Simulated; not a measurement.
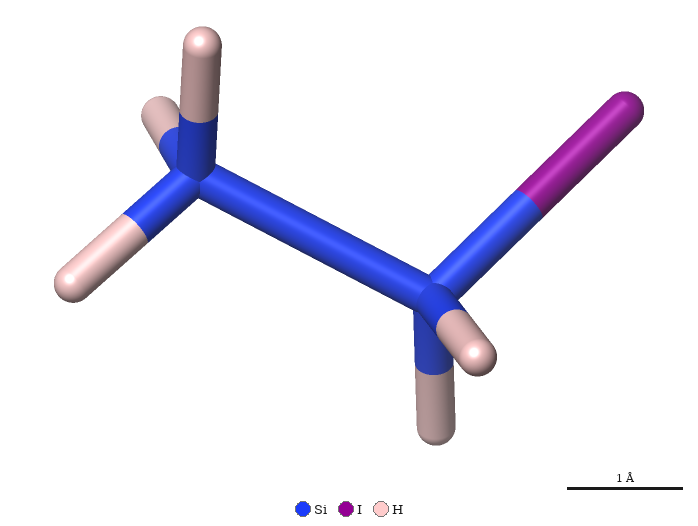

The picture shows the input geometry.

Input:

```yaml
crystal:
  periodic: [false, false, false]
  atoms:
    - {symbol: Si, position_ang: [-0.686772, 0.909235, -0.419269]}
    - {symbol: Si, position_ang: [0.458263, -0.992536, 0.306201]}
    - {symbol: I, position_ang: [2.642470, -0.271504, 1.151314]}
    - {symbol: H, position_ang: [-2.027951, 0.534381, -0.944478]}
    - {symbol: H, position_ang: [0.098095, 1.566871, -1.495234]}
    - {symbol: H, position_ang: [-0.848299, 1.843355, 0.724208]}
    - {symbol: H, position_ang: [-0.244295, -1.686607, 1.414984]}
    - {symbol: H, position_ang: [0.700689, -1.960396, -0.793424]}
basis:
  gaussian: {orbitals: def2-SVP}
magnetization: {spin_polarized: true, initial_magnetization: 0}
hamiltonian: {xc: {name: BLYP}}
md: {timestep: 2 fs, n_steps: 20, ensemble: nvt_nose_hoover, temperature: 300, initial_velocities: maxwell_boltzmann, seed: 10}
```

Command:

```sh
dft run in.yaml --threads 2 --pin off --events-out ev --progress --plain --max-ram 4352MiB
```

Result (its end):

```
mean field -23930.99774030 eV, -879.4479459431 hartree, gradient 6.7e-6 eV, S^2 0.000000; 1 other end points of the search recorded, 0 dependent functions left out
the calculation of the forces begins
reference -23930.99809555 eV, -879.4479589985 hartree; 29, 29 occupied and 58, 58 virtual orbitals, 998 factors
md step    18: t =    36.00 fs  T =   311.1 K  F+E_penalty+E_count = -23930.99774030 eV  E_kin = 0.241247 eV  conserved = -23930.76497393 eV  (27 SCF iters)
these checks for a lower state are left out or cut short: starts, cluster_reference, orbital_swaps, neighbouring_geometries, increment
998 factors; their error is unknown
mean field -23930.94662431 eV, -879.4460674651 hartree, gradient 7.5e-6 eV, S^2 0.000000; 0 other end points of the search recorded, 0 dependent functions left out
the calculation of the forces begins
reference -23930.94698156 eV, -879.4460805939 hartree; 29, 29 occupied and 58, 58 virtual orbitals, 998 factors
md step    19: t =    38.00 fs  T =   254.8 K  F+E_penalty+E_count = -23930.94662431 eV  E_kin = 0.197626 eV  conserved = -23930.75883971 eV  (28 SCF iters)
these checks for a lower state are left out or cut short: starts, cluster_reference, orbital_swaps, neighbouring_geometries, increment
998 factors; their error is unknown
mean field -23930.85124483 eV, -879.4425623339 hartree, gradient 8.2e-6 eV, S^2 0.000000; 0 other end points of the search recorded, 0 dependent functions left out
the calculation of the forces begins
reference -23930.85160295 eV, -879.4425754946 hartree; 29, 29 occupied and 58, 58 virtual orbitals, 998 factors
998 factors; their error is unknown
mean field -23930.85124483 eV, -879.4425623339 hartree, gradient 8.1e-6 eV, S^2 0.000000; 1 other end points of the search recorded, 0 dependent functions left out
the calculation of the forces begins
reference -23930.85160295 eV, -879.4425754946 hartree; 29, 29 occupied and 58, 58 virtual orbitals, 998 factors
md step    20: t =    40.00 fs  T =   143.7 K  F+E_penalty+E_count = -23930.85124483 eV  E_kin = 0.111461 eV  conserved = -23930.75060869 eV  (27 SCF iters)
Total energy: -23930.85160295 eV, -879.4425754946 hartree
Atom 0 at    -0.682460     0.955577    -0.424495 Å, force    -1.344356    -0.309554     0.633275 eV/Å
Atom 1 at     0.398431    -1.080517     0.287763 Å, force    -0.134688     0.529780     0.910029 eV/Å
Atom 2 at     2.656982    -0.261798     1.155829 Å, force    -0.175549    -0.192609    -0.156762 eV/Å
Atom 3 at    -2.096375     0.584135    -0.999192 Å, force     0.905470     0.221580     0.145843 eV/Å
Atom 4 at     0.194216     1.548983    -1.481726 Å, force    -0.065201     0.195642     0.055043 eV/Å
Atom 5 at    -1.041660     1.893213     0.788597 Å, force     0.559601    -0.556516    -0.842082 eV/Å
Atom 6 at    -0.255999    -1.745713     1.524494 Å, force     0.223232     0.222982    -0.732923 eV/Å
Atom 7 at     0.597886    -2.044809    -0.835199 Å, force     0.031491    -0.111305    -0.012425 eV/Å
Dipole moment:    -0.264419    -0.040981    -0.148423 e Å
```

The calculation finished and met its thresholds.

Time and hardware: the run behind this (8 atoms in its input) needed 48 s of wall time on 2 threads of Arm Neoverse V1. The host was shared with other jobs. The program was a development build.
